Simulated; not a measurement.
# States layer by layer in five layers of 1T-PtS₂

The density of states of five layers of 1T-PtS₂, projected onto the atoms of each layer (PBE-D3(BJ), 18 × 18 k-points in the plane). Symbols along the top name the layers, the dashed line is the valence edge. The brightest or darkest 1 % of values share one colour.

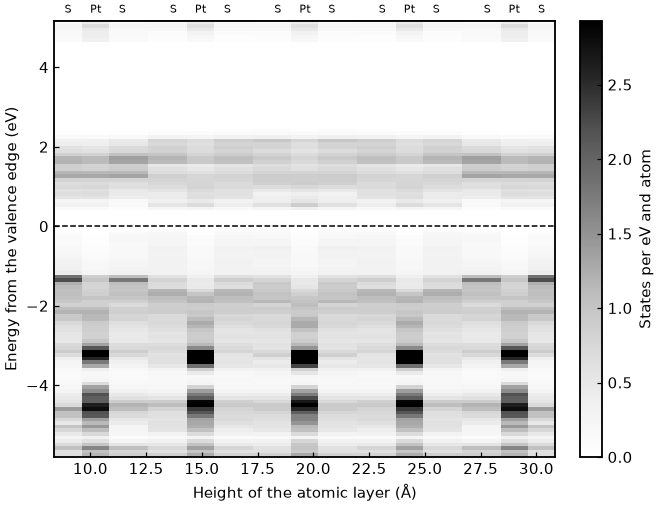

On this mesh of k-points the gap is 0.30 eV, and no layer has states in it. In the top 1 eV of the valence band six of the S layers have the most states per atom (0.25 per eV), in the lowest 1 eV of the conduction band the Pt layers at 14.9, 19.6 and 24.3 Å (0.55). Spin–orbit coupling is left out.

Values given without a source come from calculations.

The run (SCF, bands and DOS, PBE-D3(BJ), PtS2, 15 atoms, k-mesh 18×18×1, cutoff 420 eV) took 2.4 min on 4 threads of Intel Xeon Platinum 8175M at 2.50GHz (Skylake/Cascade Lake), shared host.
